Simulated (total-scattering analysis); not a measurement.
# Pair distribution function of liquid P

64 atoms of liquid P at 1040 K were simulated by ab initio molecular dynamics, DFT, PBE, plane waves, PAW, Nose-Hoover chain, no spin, fixed volume, run in the unnamed code. The density is 1.70 g/cm³. All curves are averages over 0.7 ps. That is long enough for bond lengths and angles, too short for slow changes of the network. How it was made: a classical melt of Si with the elements renamed and the cell rescaled, run at 1170 K first.

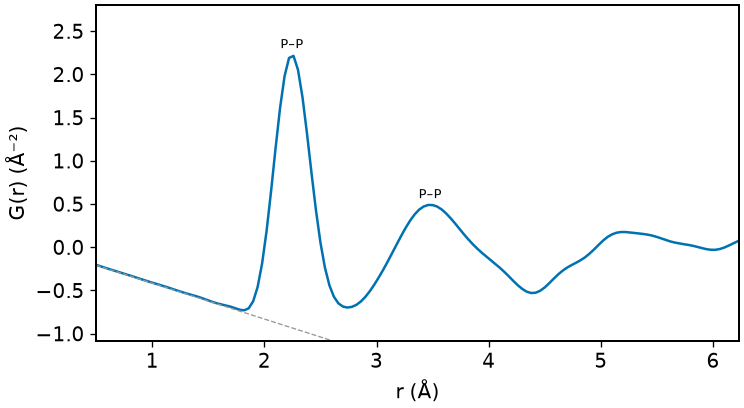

The first peak marks the nearest neighbours, whose g(r) is highest at 2.22 Å; up to the first minimum of g(r), at 2.70 Å, there are 2.9 of them. g(r) is still 0.4 there, so the count depends on where the shell is taken to end. Further peaks are lower, because the order fades with distance. The dashed line is −4πρ₀r, with 0.0331 atoms per Å³; G(r) runs along it at small r, where there are no pairs. The curve includes the broadening of a measurement up to Q = 20 Å⁻¹ with a Lorch window.

Cost of the run (unnamed code, dynamics of 467 steps, PBE, P, 64 atoms, k-mesh 1×1×1, cutoff 420 eV): 55 min of wall time on 4 threads of Arm Neoverse V2, shared host.
